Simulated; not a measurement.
# Structural relaxation of random alloy of the tetragonal HfO2-TiO2 line, x = 0.5 (96 atoms), part 2 of 4

Wanted: the relaxed structure of random alloy of the tetragonal HfO2-TiO2 line, x = 0.5 (96 atoms) and its electronic structure.

Kohn-Sham DFT, PBE, PAW (set soft_2), plane waves.

The cell: 16 Ti, 16 Hf and 64 O. The host structure and its lattice constant were typed by rule, without a check against the phase diagram. No spin–orbit coupling is included.

So far. Step 2 (Single point at the start): The r.m.s. force component of 0.80 eV/Å sets the starting point.

## (3) Cell and atoms relaxed

The cell is relaxed with the atoms, since the starting lattice needn't suit this functional.

input.yaml

```yaml
crystal:
  lattice:
    - [9.9002, 0.0, 0.0]
    - [0.0, 9.9002, 0.0]
    - [0.0, 0.0, 10.1985]
  atoms:
    [... the 96 atom lines of step 2 ...]
kpoints:
  mp_grid: { grid: [2, 2, 2] }
hamiltonian:
  xc: pbe
scf:
  occupations: { method: fermi_dirac, width: 0.025 }
output:
  forces: true
relax:
  f_tol: 0.04
  max_steps: 150
  cell: {}
```

Run with:

```sh
> dft run input.yaml --threads 5 --pin off --max-ram 76800MiB --backend cuda --events-out ev --progress --plain --runs-dir out
```

Numbers of over 12 decimals in the logs are rounded to 6 here.

The log of the run:

```text
[...]
GPU FFT provider: cuFFT
GPU libraries: cuBLAS 13.8.2, cuFFT 12.4.0, cuSOLVER 12.3.4
Crystal: 96 atoms, lattice volume = 999.595 Å³
Basis set: ecut = 420 eV, 19551 PW (Γ), exchange–correlation on 144×144×144 points (8 copies of the dense FFT grid, shifted against one another)
Bands: 596, of which v1, the nominal top of the filled ones, is band 496 counted from 1 (495 counted from 0)
Symmetry: 1 space group operations
[...]
k-points: 8
[...]
GPU buffer pool allocated for 373248 grid points (all kernels)
[...]
SCF iter   1: F=—  HF=-327988.206593 eV  |F-HF|=—  |Δ(HF+E_count)|=         —  Δρ=5.09e-3  dr2=2.07e-1  ethr=1.77e-3  ⟨swp⟩=5.0  Hψ=14523  notcnv=0  defer=277
[...]
SCF iter  11: F=-327988.212600 eV  HF=-327988.212600 eV  |F-HF|=2.75e-8  |Δ(HF+E_count)|=   6.49e-8  Δρ=2.07e-6  dr2=3.31e-8  ethr=1.01e-11  ⟨swp⟩=4.0  Hψ=13686  notcnv=0
SCF 1 converged in 11 iterations: F = -327988.212600 eV  dr2 = 3.31e-8
[...]
relax step   1: F+E_penalty+E_count = -327988.21260008 eV  Δ(F+E_penalty+E_count) = +0.000e0 eV  max|allowed force component| = 2.072e0 eV/Å  Δτ_max = 0.0000 Å  P = +3.008 GPa  Ω = 999.595 Å³  (11 SCF iters, dr2 threshold 1.00e-7 eV, accepted)
[... from here on, the SCF cycles and remarks between the steps are left out ...]
relax step   2: F+E_penalty+E_count = -327992.33271119 eV  Δ(F+E_penalty+E_count) = -4.120e0 eV  max|allowed force component| = 1.128e0 eV/Å  Δτ_max = 0.1453 Å  P = -2.570 GPa  Ω = 1017.155 Å³  energy of the carried Pulay correction = -8.836e-2 eV  (9 SCF iters, dr2 threshold 9.60e-6 eV, accepted)
relax step   3: F+E_penalty+E_count = -327996.18161354 eV  Δ(F+E_penalty+E_count) = -3.849e0 eV  max|allowed force component| = 5.981e-1 eV/Å  Δτ_max = 0.2000 Å  P = -0.682 GPa  Ω = 1030.812 Å³  energy of the carried Pulay correction = -1.560e-1 eV  (10 SCF iters, dr2 threshold 9.60e-6 eV, accepted)
relax step   4: F+E_penalty+E_count = -327997.34962700 eV  Δ(F+E_penalty+E_count) = -1.168e0 eV  max|allowed force component| = 5.048e-1 eV/Å  Δτ_max = 0.2000 Å  P = +0.355 GPa  Ω = 1037.508 Å³  energy of the carried Pulay correction = -1.889e-1 eV  (9 SCF iters, dr2 threshold 9.60e-6 eV, accepted)
relax step   5: F+E_penalty+E_count = -327997.98592210 eV  Δ(F+E_penalty+E_count) = -6.363e-1 eV  max|allowed force component| = 4.879e-1 eV/Å  Δτ_max = 0.2000 Å  P = +0.448 GPa  Ω = 1042.549 Å³  energy of the carried Pulay correction = -2.135e-1 eV  (9 SCF iters, dr2 threshold 9.60e-6 eV, accepted)
relax step   6: F+E_penalty+E_count = -327998.48831947 eV  Δ(F+E_penalty+E_count) = -5.024e-1 eV  max|allowed force component| = 2.791e-1 eV/Å  Δτ_max = 0.2000 Å  P = -0.069 GPa  Ω = 1047.524 Å³  energy of the carried Pulay correction = -2.376e-1 eV  (8 SCF iters, dr2 threshold 9.60e-6 eV, accepted)
relax step   7: F+E_penalty+E_count = -327998.82180259 eV  Δ(F+E_penalty+E_count) = -3.335e-1 eV  max|allowed force component| = 2.079e-1 eV/Å  Δτ_max = 0.2000 Å  P = +0.118 GPa  Ω = 1050.742 Å³  energy of the carried Pulay correction = -2.532e-1 eV  (9 SCF iters, dr2 threshold 4.87e-6 eV, accepted)
relax step   8: F+E_penalty+E_count = -327998.92550544 eV  Δ(F+E_penalty+E_count) = -1.037e-1 eV  max|allowed force component| = 2.657e-1 eV/Å  Δτ_max = 0.2000 Å  P = -0.460 GPa  Ω = 1060.062 Å³  energy of the carried Pulay correction = -2.980e-1 eV  (10 SCF iters, dr2 threshold 2.70e-6 eV, accepted)
relax step   9: F+E_penalty+E_count = -327998.88261714 eV  Δ(F+E_penalty+E_count) = +4.289e-2 eV  max|allowed force component| = 4.832e-1 eV/Å  Δτ_max = 0.1391 Å  P = +0.730 GPa  Ω = 1060.001 Å³  energy of the carried Pulay correction = -2.977e-1 eV  (9 SCF iters, dr2 threshold 4.41e-6 eV, rejected (line search))
relax step  10: F+E_penalty+E_count = -327999.03953641 eV  Δ(F+E_penalty+E_count) = -1.140e-1 eV  max|allowed force component| = 1.412e-1 eV/Å  Δτ_max = 0.0696 Å  P = -0.187 GPa  Ω = 1059.837 Å³  energy of the carried Pulay correction = -2.969e-1 eV  (14 SCF iters, accepted)
relax step  11: F+E_penalty+E_count = -327999.15576758 eV  Δ(F+E_penalty+E_count) = -1.162e-1 eV  max|allowed force component| = 2.294e-1 eV/Å  Δτ_max = 0.0975 Å  P = +0.283 GPa  Ω = 1059.464 Å³  energy of the carried Pulay correction = -2.951e-1 eV  (9 SCF iters, dr2 threshold 1.25e-6 eV, accepted)
relax step  12: F+E_penalty+E_count = -327999.08522176 eV  Δ(F+E_penalty+E_count) = +7.055e-2 eV  max|allowed force component| = 5.696e-1 eV/Å  Δτ_max = 0.1009 Å  P = +0.355 GPa  Ω = 1062.210 Å³  energy of the carried Pulay correction = -3.082e-1 eV  (9 SCF iters, dr2 threshold 3.29e-6 eV, rejected (line search))
relax step  13: F+E_penalty+E_count = -327999.21905581 eV  Δ(F+E_penalty+E_count) = -6.329e-2 eV  max|allowed force component| = 1.203e-1 eV/Å  Δτ_max = 0.0504 Å  P = +0.219 GPa  Ω = 1060.527 Å³  energy of the carried Pulay correction = -3.002e-1 eV  (14 SCF iters, accepted)
[...]
relax step  40: F+E_penalty+E_count = -328001.56193658 eV  Δ(F+E_penalty+E_count) = +2.004e-1 eV  max|allowed force component| = 7.684e-1 eV/Å  Δτ_max = 0.1953 Å  P = -0.102 GPa  Ω = 1098.941 Å³  energy of the carried Pulay correction = -1.578e-1 eV  (9 SCF iters, dr2 threshold 9.55e-6 eV, rejected (line search))
relax step  41: F+E_penalty+E_count = -328002.11485445 eV  Δ(F+E_penalty+E_count) = -3.525e-1 eV  max|allowed force component| = 2.348e-1 eV/Å  Δτ_max = 0.0977 Å  P = +0.210 GPa  Ω = 1093.314 Å³  energy of the carried Pulay correction = -1.257e-1 eV  (14 SCF iters, accepted)
relax step  42: F+E_penalty+E_count = -328002.35289321 eV  Δ(F+E_penalty+E_count) = -2.380e-1 eV  max|allowed force component| = 3.353e-1 eV/Å  Δτ_max = 0.0980 Å  P = -0.252 GPa  Ω = 1101.495 Å³  energy of the carried Pulay correction = -1.725e-1 eV  (9 SCF iters, dr2 threshold 3.45e-6 eV, accepted)
relax step  43: F+E_penalty+E_count = -328002.64119947 eV  Δ(F+E_penalty+E_count) = -2.883e-1 eV  max|allowed force component| = 1.915e-1 eV/Å  Δτ_max = 0.1500 Å  P = -0.062 GPa  Ω = 1104.391 Å³  energy of the carried Pulay correction = -1.898e-1 eV  (9 SCF iters, dr2 threshold 7.02e-6 eV, accepted)
relax step  44: F+E_penalty+E_count = -328002.75165136 eV  Δ(F+E_penalty+E_count) = -1.105e-1 eV  max|allowed force component| = 6.565e-2 eV/Å  Δτ_max = 0.0979 Å  P = +0.037 GPa  Ω = 1104.976 Å³  energy of the carried Pulay correction = -1.933e-1 eV  (9 SCF iters, dr2 threshold 2.29e-6 eV, accepted)
relax step  45: F+E_penalty+E_count = -328002.75424524 eV  Δ(F+E_penalty+E_count) = -2.594e-3 eV  max|allowed force component| = 2.216e-2 eV/Å  Δτ_max = 0.0146 Å  P = -0.012 GPa  Ω = 1105.453 Å³  energy of the carried Pulay correction = -1.962e-1 eV  (8 SCF iters, dr2 threshold 2.69e-7 eV, accepted)
relax step  46: F+E_penalty+E_count = -328003.14831916 eV  Δ(F+E_penalty+E_count) = -3.941e-1 eV  max|allowed force component| = 2.208e-2 eV/Å  Δτ_max = 0.0000 Å  P = +0.297 GPa  Ω = 1105.453 Å³  stress off target by 8.45e-1 GPa  SCF on the basis re-selected at this cell (its energy is not comparable with the rows above)  (9 SCF iters)
relax step  47: F+E_penalty+E_count = -328003.16064743 eV  Δ(F+E_penalty+E_count) = -1.233e-2 eV  max|allowed force component| = 2.281e-2 eV/Å  Δτ_max = 0.0127 Å  P = +0.109 GPa  Ω = 1107.451 Å³  energy of the carried Pulay correction = -9.023e-3 eV  (8 SCF iters, dr2 threshold 1.79e-6 eV, accepted)
relax step  48: F+E_penalty+E_count = -328003.15768415 eV  Δ(F+E_penalty+E_count) = +2.963e-3 eV  max|allowed force component| = 2.378e-2 eV/Å  Δτ_max = 0.0042 Å  P = -0.025 GPa  Ω = 1108.326 Å³  energy of the carried Pulay correction = -1.304e-2 eV  (8 SCF iters, dr2 threshold 7.31e-8 eV, accepted)
relax step  49: F+E_penalty+E_count = -328003.17402228 eV  Δ(F+E_penalty+E_count) = -1.634e-2 eV  max|allowed force component| = 2.378e-2 eV/Å  Δτ_max = 0.0000 Å  P = -0.020 GPa  Ω = 1108.326 Å³  stress off target by 7.46e-2 GPa  SCF on the basis re-selected at this cell (its energy is not comparable with the rows above)  (6 SCF iters)
relax step  50: F+E_penalty+E_count = -328003.17418364 eV  Δ(F+E_penalty+E_count) = -1.614e-4 eV  max|allowed force component| = 8.453e-3 eV/Å  Δτ_max = 0.0043 Å  P = -0.005 GPa  Ω = 1108.361 Å³  energy of the carried Pulay correction = -1.382e-4 eV  (8 SCF iters, dr2 threshold 1.39e-8 eV, accepted)
relax step  51: F+E_penalty+E_count = -328003.17412682 eV  Δ(F+E_penalty+E_count) = +5.682e-5 eV  max|allowed force component| = 8.465e-3 eV/Å  Δτ_max = 0.0000 Å  P = -0.005 GPa  Ω = 1108.361 Å³  stress off target by 1.05e-2 GPa  SCF on the basis re-selected at this cell (its energy is not comparable with the rows above)  (4 SCF iters)
basis re-selected at this cell: Δ(F+E_penalty+E_count) = +5.682e-5 eV, ΔP = -0.000 GPa vs the last step (what re-selecting the basis moved, of the pressure what is left beyond the Pulay correction that the steps carried, after the strain that the cell walked since its last selection, [...]
SCF converged after 4 iterations
Free energy (F): -328003.174127 eV
[...]
Internal energy: -328003.174127 eV  (E = F + TS)
E sigma→0 (E₀):  -328003.174127 eV
Fermi energy:    11.982109 eV
[...]
--- Forces (eV/Å), atoms counted from 1 ---
  atom   1  Ti     0.00846453    -0.00332489     0.00072639
  atom   2  Hf     0.00218124     0.00204922    -0.00112633
  atom   3  O     -0.00113137    -0.00181994     0.00259094
  atom   4  O     -0.00171000    -0.00152821    -0.00044569
  atom   5  O      0.00117803    -0.00062320    -0.00150335
  atom   6  O     -0.00041293    -0.00019472    -0.00113724
  atom   7  Hf    -0.00096631    -0.00208531    -0.00085060
  atom   8  Hf    -0.00142694    -0.00383131     0.00068830
  atom   9  O     -0.00110453     0.00017835    -0.00013509
  atom  10  O      0.00029255     0.00170901     0.00160740
  atom  11  O     -0.00169497     0.00121165    -0.00203877
  atom  12  O     -0.00229218     0.00191326     0.00283049
  atom  13  Ti     0.00478700    -0.00309313     0.00193351
  atom  14  Hf     0.00303715     0.00006046    -0.00016335
[...]
atom  95  O      0.00258575    -0.00284046     0.00186626
  atom  96  O      0.00132738     0.00024040    -0.00117718
  max |Σ_I F_I| component: 4.66e-6 eV/Å
--- Stress (GPa, compression-positive) ---
       -0.008973       0.000972      -0.000660
        0.000972      -0.009656       0.001007
       -0.000660       0.001007       0.002188
  P = ⅓ Tr σ = -0.0055 GPa (-0.055 kbar)
--- Band table (eV; the first three rows and the last of 8) ---
[...]
--- Relaxed structure (47 steps of the walk, 40 accepted, 4 SCFs on fresh bases) ---
  F+E_penalty+E_count = -328003.17412682 eV   max|allowed force component| = 8.465e-3 eV/Å   (the final SCF, on the basis selected at the relaxed cell)
  cell:  # Å, volume = 1108.3605 Å³
    - [10.181147, 0.00309133, -0.010654]
    - [0.00309133, 9.538573, 0.00426769]
    - [-0.010975, 0.00439628, 11.413045]
  atoms:
    - { symbol: Ti, position: [0.253524, 0.375808, 0.158371] }
    - { symbol: Hf, position: [0.252797, 0.118775, 0.410943] }
    - { symbol: O, position: [0.162076, 1.007239, 0.053538] }
    - { symbol: O, position: [0.152283, -0.018825, 0.306985] }
[...]
- { symbol: O, position: [0.584927, 0.776136, 0.696552] }
```

It took 4.5 min on 1 × NVIDIA H100 80GB HBM3 with 5 threads of AMD EPYC 7R13 (Zen 3), shared host; peak memory 1.6 GiB; 13 min of CPU time.

That memory is the host's; the program planned up to 17.4 GiB on the GPU.

The program notes that the band table was not solved further than the SCF left it.

Step by step (22 of 51):

```tsv
step	energy less that of the first step (eV)	largest force component (eV/Å)	pressure (GPa)	volume (Å³)
1	0.0000	2.0724	3.01	999.60
3	-7.9690	0.5981	-0.68	1030.81
6	-10.2757	0.2791	-0.07	1047.52
8	-10.7129	0.2657	-0.46	1060.06
11	-10.9432	0.2294	0.28	1059.46
13	-11.0065	0.1203	0.22	1060.53
15	-11.1258	0.1597	-0.03	1064.98
18	-11.1793	0.0495	-0.05	1068.12
20	-11.1849	0.0269	-0.01	1068.10
22	-11.1886	0.1087	0.15	1068.12
25	-11.8430	0.0805	0.12	1078.29
27	-11.8487	0.1230	0.03	1083.97
30	-11.8991	0.1242	0.00	1083.35
32	-11.9654	0.6080	0.06	1080.13
34	-12.1943	0.1610	-0.04	1080.41
37	-12.9947	0.2923	0.22	1070.13
39	-13.5498	0.3909	0.13	1086.86
41	-13.9023	0.2348	0.21	1093.31
44	-14.5391	0.0656	0.04	1104.98
46*	-14.9357	0.0221	0.30	1105.45
49*	-14.9614	0.0238	-0.02	1108.33
51*	-14.9615	0.0085	-0.01	1108.36
```

Relaxation steps marked * repeat the geometry before them on a plane-wave basis chosen anew for their cell, so energy and pressure can jump there. Other such steps can lie between the rows shown. Relaxation steps 9, 12, 16, 19, 22, 32, 40 were tried and not accepted.

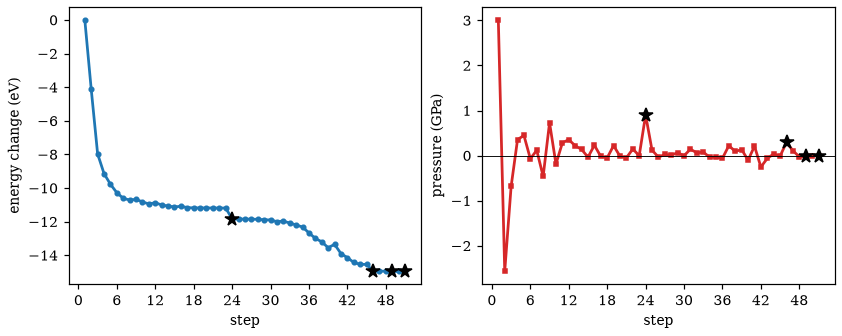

Energy and pressure along the relaxation. Stars mark steps on a basis chosen anew.

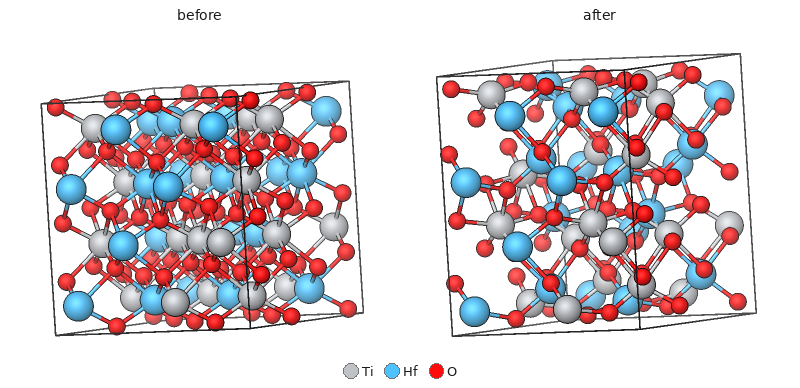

The structure before and after the relaxation, drawn at the same scale.

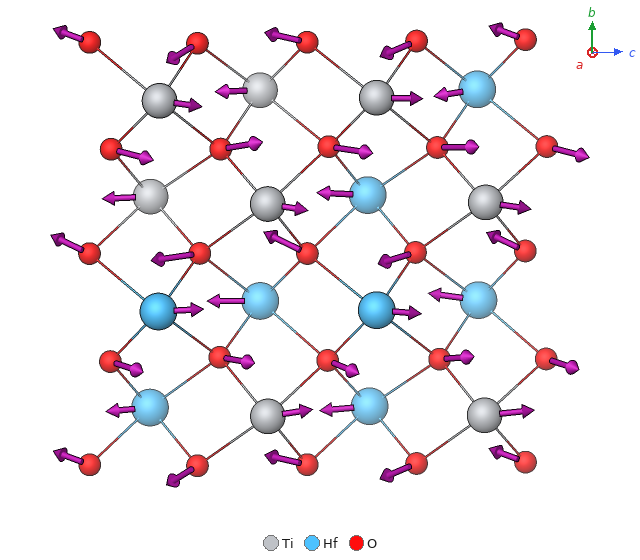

Displacements in the relaxation, exaggerated, measured against the changing cell; the longest in the cell stands for 0.68 Å. Drawn is a slice 4 Å thick, seen along the normal of the bc plane.

```tsv
cell as run	before	after	change
a (Å)	9.900	10.181	+2.8 %
b (Å)	9.900	9.539	-3.7 %
c (Å)	10.198	11.413	+11.9 %
α (°)	90.00	89.95	-0.1 %
β (°)	90.00	90.12	+0.1 %
γ (°)	90.00	89.96	-0.0 %
volume (Å³/atom)	10.41	11.55	+10.9 %
```

The atoms that moved most (Å, as changes of fractional coordinates times the final cell):

```tsv
atom	dx	dy	dz	length
O94	-0.544	0.051	0.400	0.677
O51	0.427	0.145	0.494	0.669
O78	0.435	-0.112	-0.482	0.659
O5	0.526	0.075	-0.380	0.654
O64	0.424	-0.112	0.485	0.653
O93	-0.490	-0.030	0.428	0.651
O40	0.512	-0.022	0.401	0.650
O35	-0.474	-0.086	-0.408	0.631
```

The relaxation changed the energy by -156 meV/atom, and atoms moved by 0.52 Å r.m.s., 0.68 Å at most.

## (4) Structure statistics after relaxation

Bonds before and after, by the cutoffs listed below:

```tsv
pair	bonds before	bonds after	mean before (Å)	mean after (Å)	spread before (Å)	spread after (Å)
O-Hf	128	96	2.175	2.099	0.151	0.067
O-Ti	128	96	2.176	2.015	0.150	0.141
```

Density 6.96 g/cm³, 11.55 Å³ an atom.

Pair distribution functions g(r), in bins of 0.2 Å:

```tsv
r (Å)	total	O-O	O-Hf	O-Ti	Hf-Hf	Hf-Ti	Ti-Ti
1.80	0.69	0.00	0.00	3.10	0.00	0.00	0.00
2.00	2.38	0.00	5.65	5.04	0.00	0.00	0.00
2.20	1.22	0.00	3.76	1.72	0.00	0.00	0.00
2.40	0.11	0.00	0.00	0.48	0.00	0.00	0.00
2.60	0.31	0.69	0.00	0.00	0.00	0.00	0.00
2.80	2.15	4.83	0.00	0.00	0.00	0.00	0.00
3.00	1.59	3.58	0.00	0.00	0.00	0.00	0.00
3.20	0.85	0.59	0.99	0.82	0.64	1.78	2.68
3.40	0.46	0.14	0.45	0.76	1.87	0.78	1.43
3.60	0.97	0.00	0.89	0.80	4.77	6.09	4.52
3.80	1.08	0.15	1.70	1.56	3.42	2.21	2.42
4.00	0.93	0.87	1.14	1.31	0.00	0.00	0.00
4.20	1.18	1.35	1.21	1.39	0.00	0.00	0.00
4.40	0.60	0.09	0.91	1.11	0.53	1.22	1.09
4.60	0.82	0.12	1.71	1.39	0.99	0.64	0.48
4.80	1.29	1.46	1.24	1.19	0.60	1.27	0.74
5.00	1.73	2.67	1.18	1.01	0.28	0.76	0.13
5.20	0.75	1.34	0.13	0.32	0.26	0.71	0.13
5.40	0.66	0.93	0.54	0.54	0.00	0.06	0.12
5.60	1.07	1.26	1.03	0.98	0.86	0.43	0.65
5.80	1.43	1.33	1.46	1.36	2.27	1.75	2.06
6.00	0.62	0.30	0.75	0.69	1.43	1.28	1.91
6.20	0.81	0.18	1.25	1.38	1.33	1.25	1.42
6.40	1.10	0.88	1.10	1.15	1.52	2.24	1.60
6.60	0.69	1.04	0.24	0.34	1.03	0.80	0.79
6.80	0.71	0.51	1.10	1.00	0.00	0.18	0.15
7.00	1.37	1.57	1.25	1.29	1.42	0.63	1.27
7.20	0.96	0.73	1.41	1.38	0.00	0.13	0.20
```

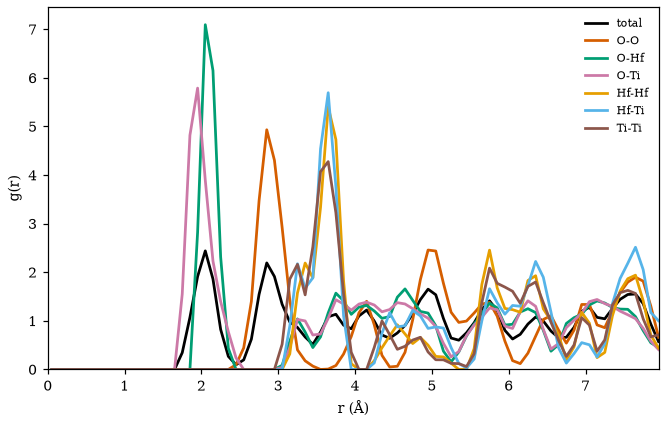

Pair distribution functions, lightly smoothed.

Bonds by pair of elements; cutoffs follow the first minimum of g(r), held within bounds set by covalent radii, and pairs that aren't listed don't count as bonded:

```tsv
pair A-B	cutoff (Å)	bonds	mean length (Å)	spread (Å)	shortest (Å)	B about A	A about B
O-Hf	2.82	96	2.10	0.067	2.01	1.5	6
O-Ti	2.68	96	2.02	0.141	1.84	1.5	6
```

How many atoms have how many bonded neighbours:

```tsv
element	mean	3	6
Hf	6	0	16
O	3	64	0
Ti	6	0	16
```

Bond angles, per cent of each kind in bins of 5°:

```tsv
angle (°)	O-Hf-O	O-Ti-O	Hf-O-Ti	Hf-O-Hf	Ti-O-Ti
70–75	1.2	0.8	0.0	0.0	0.0
75–80	14.2	15.0	0.0	0.0	0.0
80–85	9.6	13.3	0.0	0.0	0.0
85–90	20.4	14.6	0.0	0.0	0.0
90–95	10.4	12.9	0.0	0.0	0.0
95–100	16.7	14.2	10.4	10.4	14.6
100–105	3.3	4.6	17.7	20.8	12.5
105–110	4.2	4.2	5.2	2.1	6.2
110–115	0.0	0.4	0.0	0.0	0.0
115–120	0.0	0.0	1.0	0.0	0.0
120–125	0.0	0.0	3.1	29.2	2.1
125–130	0.0	0.0	47.9	33.3	37.5
130–135	0.0	0.0	14.6	4.2	27.1
135–140	0.0	0.0	0.0	0.0	0.0
140–145	0.0	0.0	0.0	0.0	0.0
145–150	0.0	0.0	0.0	0.0	0.0
150–155	0.4	0.8	0.0	0.0	0.0
155–160	3.8	3.8	0.0	0.0	0.0
160–165	5.4	8.3	0.0	0.0	0.0
165–170	9.2	7.1	0.0	0.0	0.0
170–175	1.2	0.0	0.0	0.0	0.0
```

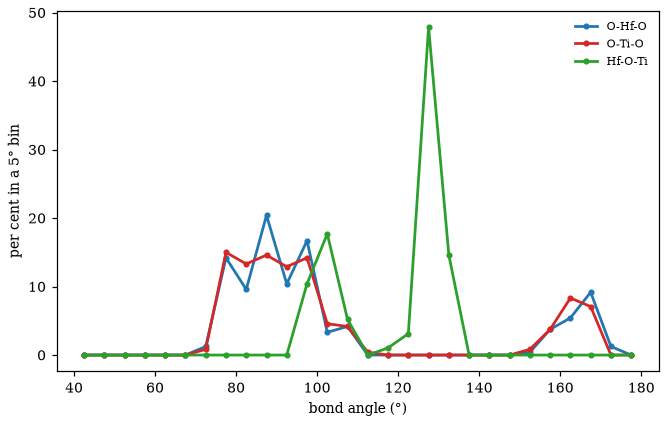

Distributions of the most common bond angles.

Bond angles (no mean is given where the spread exceeds 20°):

```tsv
angle	count	mean (°)	spread (°)
O-Hf-O	240	-	-
O-Ti-O	240	-	-
Hf-O-Ti	96	120	12.8
Hf-O-Hf	48	117	11.5
Ti-O-Ti	48	120	13.3
```

Rings of the network by King's shortest-path rule, up to 12 atoms, one path for each pair of neighbours; H, halogens, alkali and alkaline-earth atoms are left out, and the last column divides by all other atoms, bonded or not:

```tsv
ring size (atoms)	rings	per network atom
4	32	0.333
6	128	1.33
8	122	1.27
```

First main peaks of g(r), for some of the pairs, lie near 2.88 Å (O-O), 2.10 Å (O-Hf) and 1.94 Å (O-Ti). By these cutoffs all Hf atoms have 6, all O atoms have 3 and all Ti atoms have 6 bonded neighbours. Rings of 6 atoms are the most common (45 % of those counted); sizes run from 4 to 8.

(Continued in part 3 of 4.)

[Logs are printed without paths, hosts, clocks, repeated set-up lines and the standing remarks that a program may print on its own settings, such as how far it seeks lower states.]

[Hosts, paths, dates, database ids (printed as entryN), source tags and the programs' standing remarks are cut or masked in the printed files.]
